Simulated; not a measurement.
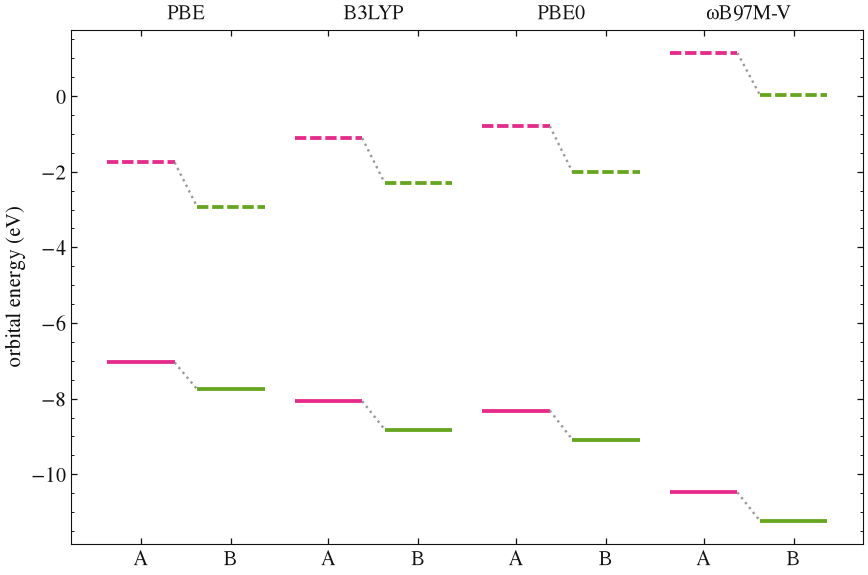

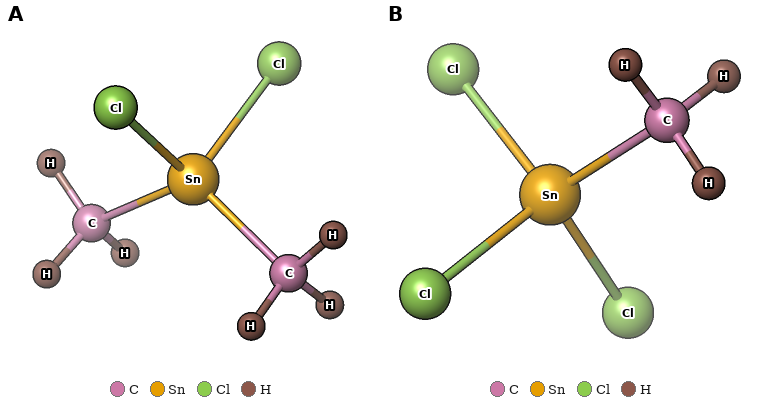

One change: A, C₂H₆Cl₂Sn (SMILES [CH3][Sn]([CH3])([Cl])[Cl]), becomes B, CH₃Cl₃Sn (SMILES [CH3][Sn]([Cl])([Cl])[Cl]). CH₃ on Sn is replaced by Cl. HOMO (solid) and LUMO (dashed) computed in def2-TZVPP at PBE0-D4/def2-TZVP geometries, both minima by their frequencies, gas phase. Empty levels above zero depend strongly on the basis.

Question: What does the change do to HOMO and LUMO?

Answer: PBE: the HOMO falls by 0.71 eV, the LUMO falls by 1.17 eV, and the separation goes from 5.29 to 4.83 eV. B3LYP: the HOMO falls by 0.75 eV, the LUMO falls by 1.19 eV, and the separation goes from 6.96 to 6.52 eV. PBE0: the HOMO falls by 0.77 eV, the LUMO falls by 1.21 eV, and the separation goes from 7.52 to 7.08 eV. ωB97M-V: the HOMO falls by 0.75 eV, the LUMO falls by 1.11 eV, and the separation goes from 11.62 to 11.27 eV.

Question: Do the functionals agree on the effect?

Answer: They agree on the direction for both levels; the HOMO shift lies between −0.77 and −0.71 eV and the LUMO shift between −1.21 and −1.11 eV, while the separations themselves differ by up to 6.4 eV between functionals.

Caveats: core potentials past krypton; spin-orbit coupling is left out, and with Sn it can shift these values.
